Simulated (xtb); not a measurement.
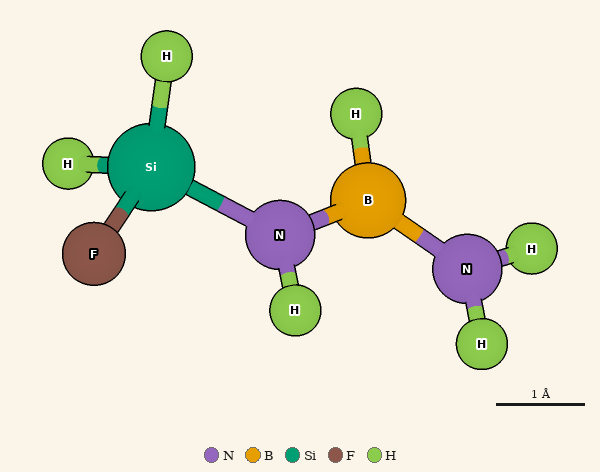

Figure 1. The structure as given in the input (ball-and-stick view, seen at a tilt).

## Run report: BSiN₂H₆F, property calculation

The run: property calculation of BSiN₂H₆F, SMILES NBN[SiH2]F. Method and program: GFN1-xTB (xtb 6.7.1).

The geometry comes from this level: GFN2-xTB.

### Input (mol.coord)
```
$coord
     -1.410982908213      2.655291972234      2.900087094418  n
     -1.224183480794      0.429478056344      1.506130618588  b
      0.577689276298      0.215636648081     -0.475870832703  n
      1.172858519249     -2.285529261429     -2.452448770017  si
      3.406779360214     -1.236013166334     -4.248538965167  f
     -0.320516447998      4.182020605581      2.594726249940  h
     -2.651814876165      2.903772060361      4.312884139711  h
     -2.550657836714     -1.282235867342      1.955431901979  h
      1.671519449015      1.753344590212     -0.770743697190  h
     -0.915534512859     -2.861782345872     -4.152408597208  h
      2.244843457965     -4.473983291835     -1.169268039612  h
$end
```

### File .CHRG
```
0
```

### File .UHF
```
0
```

Run as:
```bash
xtb mol.coord --etemp 300 --gfn 1 --fod > xtb.out 2> xtb.err
```

### What the program printed
```
* xtb version 6.7.1
   ID    Z sym.   atoms
    1    7 n      1, 3
    2    5 b      2
    3   14 si     4
    4    9 f      5
    5    1 h      6-11

           -------------------------------------------------
          |                Calculation Setup                |
           -------------------------------------------------

          program call               : xtb mol.coord --etemp 300 --gfn 1 --fod
          coordinate file            : mol.coord
          omp threads                :                     1

           -------------------------------------------------
          |                 G F N 1 - x T B                 |
           -------------------------------------------------

      * Hamiltonian:
        H0-scaling (s, p, d)           1.850000    2.250000    2.000000
        zeta-weighting                 0.000000
      * Dispersion:
        s8                             2.400000
        a1                             0.630000
        a2                             5.000000
        s9                             0.000000
      * Repulsion:
        kExp                           1.500000
        rExp                           1.000000
      * Coulomb:
        alpha                          2.000000
        third order                    atomic
        anisotropic                    false
      * Halogen bond correction:
        rad-scale                      1.300000
        damping                        0.440000

          ...................................................
          :                      SETUP                      :
          :.................................................:
          :  # basis functions                  38          :
          :  # atomic orbitals                  37          :
          :  # shells                           23          :
          :  # electrons                        30          :
          :  # halogen bonds                     0          :
          :  max. iterations                   250          :
          :  Hamiltonian                  GFN1-xTB          :
          :  restarted?                      false          :
          :  GBSA solvation                  false          :
          :  PC potential                    false          :
          :  electronic temp.          300.0000000     K    :
          :  accuracy                    1.0000000          :
          :  -> integral cutoff          0.2500000E+02      :
          :  -> integral neglect         0.1000000E-07      :
          :  -> SCF convergence          0.1000000E-05 Eh   :
          :  -> wf. convergence          0.2000000E-04 e    :
          :  Broyden damping             0.4000000          :
          :  net charge                          0          :
          :  unpaired electrons                  0          :
          ...................................................

 iter      E             dE          RMSdq      gap      omega  full diag
   1    -18.3505624 -0.183506E+02  0.755E+00    5.86       0.0  T
   2    -18.3761137 -0.255513E-01  0.439E+00    6.44       1.0  T
   3    -18.3750786  0.103508E-02  0.843E-01    6.03       1.0  T
   4    -18.3789688 -0.389019E-02  0.273E-01    6.29       1.0  T
   5    -18.3796131 -0.644264E-03  0.754E-02    6.31       1.0  T
   6    -18.3796415 -0.284139E-04  0.441E-02    6.25       1.0  T
   7    -18.3796520 -0.104773E-04  0.153E-02    6.27       2.0  T
   8    -18.3796535 -0.156961E-05  0.115E-03    6.27      26.2  T
   9    -18.3796535 -0.914355E-08  0.303E-04    6.27      99.4  T
  10    -18.3796535 -0.572015E-09  0.113E-05    6.27    2661.2  T
  11    -18.3796535 -0.568434E-12  0.481E-06    6.27    6272.5  T

   *** convergence criteria satisfied after 11 iterations ***

         #    Occupation            Energy/Eh            Energy/eV
      -------------------------------------------------------------
         1        2.0000           -0.8202928             -22.3213
       ...           ...                  ...                  ...
         9        2.0000           -0.5265152             -14.3272
        10        2.0000           -0.5047487             -13.7349
        11        2.0000           -0.4616202             -12.5613
        12        2.0000           -0.4574759             -12.4486
        13        2.0000           -0.4450545             -12.1106
        14        2.0000           -0.4424311             -12.0392
        15        2.0000           -0.4040296             -10.9942 (HOMO)
        16                         -0.1734915              -4.7209 (LUMO)
        17                         -0.1656193              -4.5067
        18                         -0.1425910              -3.8801
        19                         -0.1148021              -3.1239
        20                         -0.0834352              -2.2704
       ...                                ...                  ...
        37                          1.3612831              37.0424
      -------------------------------------------------------------
                  HL-Gap            0.2305381 Eh            6.2733 eV
             Fermi-level           -0.2887606 Eh           -7.8576 eV

 SCC (total)                   0 d,  0 h,  0 min,  0.007 sec
 SCC setup                      ...        0 min,  0.000 sec (  1.048%)
 Dispersion                     ...        0 min,  0.000 sec (  0.554%)
 classical contributions        ...        0 min,  0.000 sec (  0.299%)
 integral evaluation            ...        0 min,  0.002 sec ( 24.985%)
 iterations                     ...        0 min,  0.002 sec ( 28.595%)
 molecular gradient             ...        0 min,  0.003 sec ( 42.907%)
 printout                       ...        0 min,  0.000 sec (  1.536%)

         :::::::::::::::::::::::::::::::::::::::::::::::::::::
         ::                     SUMMARY                     ::
         :::::::::::::::::::::::::::::::::::::::::::::::::::::
         :: total energy             -18.219297252282 Eh    ::
         :: gradient norm              0.033715910000 Eh/a0 ::
         :: HOMO-LUMO gap              6.273261814496 eV    ::
         ::.................................................::
         :: SCC energy               -18.379653529412 Eh    ::
         :: -> electrostatic           0.044994623482 Eh    ::
         :: repulsion energy           0.163585937864 Eh    ::
         :: dispersion energy         -0.003229660734 Eh    ::
         :: halogen bond corr.         0.000000000000 Eh    ::
         :: add. restraining           0.000000000000 Eh    ::
         :: total charge              -0.000000000000 e     ::
         :::::::::::::::::::::::::::::::::::::::::::::::::::::

           -------------------------------------------------
          |                Property Printout                |
           -------------------------------------------------

    * Orbital Energies and Occupations

         #    Occupation            Energy/Eh            Energy/eV
      -------------------------------------------------------------
         1        2.0000           -0.8202928             -22.3213
       ...           ...                  ...                  ...
         3        2.0000           -0.7272403             -19.7892
         4        2.0000           -0.5882184             -16.0062
         5        2.0000           -0.5688705             -15.4798
         6        2.0000           -0.5549157             -15.1000
         7        2.0000           -0.5325371             -14.4911
         8        2.0000           -0.5323344             -14.4856
         9        2.0000           -0.5265152             -14.3272
        10        2.0000           -0.5047487             -13.7349
        11        2.0000           -0.4616202             -12.5613
        12        2.0000           -0.4574759             -12.4486
        13        2.0000           -0.4450545             -12.1106
        14        2.0000           -0.4424311             -12.0392
        15        2.0000           -0.4040296             -10.9942 (HOMO)
        16                         -0.1734915              -4.7209 (LUMO)
        17                         -0.1656193              -4.5067
        18                         -0.1425910              -3.8801
        19                         -0.1148021              -3.1239
        20                         -0.0834352              -2.2704
        21                         -0.0498581              -1.3567
        22                         -0.0450399              -1.2256
        23                         -0.0353072              -0.9608
        24                         -0.0327839              -0.8921
        25                         -0.0278020              -0.7565
        26                          0.0422245               1.1490
       ...                                ...                  ...
        37                          1.3612831              37.0424
      -------------------------------------------------------------
                  HL-Gap            0.2305381 Eh            6.2733 eV
             Fermi-level           -0.2887606 Eh           -7.8576 eV

  Mulliken/CM5 charges         n(s)   n(p)   n(d)
     1n    -0.49050 -0.88156   1.431  4.060  0.000
     2b     0.34592  0.21682   0.855  1.799  0.000
     3n    -0.42876 -0.67711   1.448  3.980  0.000
     4si    0.43160  0.27024   1.128  1.565  0.875
     5f    -0.25222 -0.23272   1.770  5.483  0.000
     6h     0.20031  0.39869   0.800  0.000  0.000
     7h     0.20243  0.39955   0.798  0.000  0.000
     8h    -0.10901  0.01610   1.109  0.000  0.000
     9h     0.21462  0.42393   0.785  0.000  0.000
    10h    -0.05713  0.03312   1.057  0.000  0.000
    11h    -0.05725  0.03295   1.057  0.000  0.000

NFOD :     0.0000

 Loewdin FODpop      n(s)   n(p)   n(d)
     1n     0.0000   0.000  0.000  0.000
     2b     0.0000   0.000  0.000  0.000
     3n     0.0000   0.000  0.000  0.000
     4si    0.0000   0.000  0.000  0.000
     5f     0.0000   0.000  0.000  0.000
     6h     0.0000   0.000  0.000  0.000
     7h     0.0000   0.000  0.000  0.000
     8h     0.0000   0.000  0.000  0.000
     9h     0.0000   0.000  0.000  0.000
    10h     0.0000   0.000  0.000  0.000
    11h     0.0000   0.000  0.000  0.000

Wiberg/Mayer (AO) data.
largest (>0.10) Wiberg bond orders for each atom

 ---------------------------------------------------------------------------
     #   Z sym  total        # sym  WBO       # sym  WBO       # sym  WBO
 ---------------------------------------------------------------------------
     1   7 n    3.211 --     2 b    1.274     7 h    0.935     6 h    0.935
     2   5 b    3.433 --     1 n    1.274     3 n    1.107     8 h    0.948
     3   7 n    3.378 --     4 si   1.269     2 b    1.107     9 h    0.902
     4  14 si   4.537 --     3 n    1.269     5 f    1.252    10 h    0.940
                            11 h    0.940
     5   9 f    1.292 --     4 si   1.252
     6   1 h    0.964 --     1 n    0.935
     7   1 h    0.967 --     1 n    0.935
     8   1 h    0.983 --     2 b    0.948
     9   1 h    0.957 --     3 n    0.902
    10   1 h    0.994 --     4 si   0.940
    11   1 h    0.994 --     4 si   0.940
 ---------------------------------------------------------------------------

Topologies differ in total number of bonds
Writing topology from bond orders to xtbtopo.mol

 dipole moment from electron density (au)
     X       Y       Z
  -0.2428   0.8965   0.7475  total (Debye):    3.030

 cube_pthr     :   0.050
 cube_step     :   0.400
 cube_boundoffset     :   3.000
 non-zero P (%):   0.000   nmat:       0
 Grid Boundaries (x y z) :
   6.4067793602140002        7.1820206055810001        7.3128841397109996
  -5.6518148761650000       -7.4739832918350002       -7.2485389651669996
 Total # of points       42439
 writing fod.cub
 N    (numint) :  0.000
cpu  time for cube

           -------------------------------------------------
          | TOTAL ENERGY              -18.219297252282 Eh   |
          | GRADIENT NORM               0.033715910000 Eh/α |
          | HOMO-LUMO GAP               6.273261814496 eV   |
           -------------------------------------------------

------------------------------------------------------------------------
------------------------------------------------------------------------
 total:
 *  cpu-time:     0 d,  0 h,  0 min,  0.029 sec
 * ratio c/w:     1.000 speedup
 SCF:
 *  cpu-time:     0 d,  0 h,  0 min,  0.007 sec
 * ratio c/w:     1.000 speedup
```

### File fod
```
0.00000000
    0.00000000
    0.00000000
    0.00000000
    0.00000000
    0.00000000
    0.00000000
    0.00000000
    0.00000000
    0.00000000
    0.00000000
```

### Standard error
```
normal termination of xtb
```

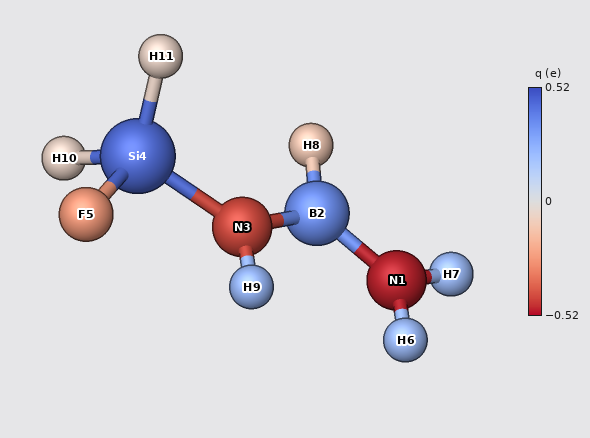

Figure 2. Mulliken charges, as the colour of each atom (ball-and-stick view, seen at a tilt; atoms are numbered from 1 in the order of the input). By element: N −0.49 to −0.43, B +0.35, Si +0.43, F −0.25 and H −0.11 to +0.21 e.

### Summary

```tsv
quantity	value
outcome	converged
electrons treated	30
total energy	−18.219297 hartree
dispersion energy	−0.003230 hartree
basis functions	38
HOMO	−10.99 eV
LUMO	−4.72 eV
dipole moment	3.03 D
hardware	1 thread of Intel Xeon (Granite Rapids), 64 GiB of memory available, shared host
peak memory	0.073 GiB
```
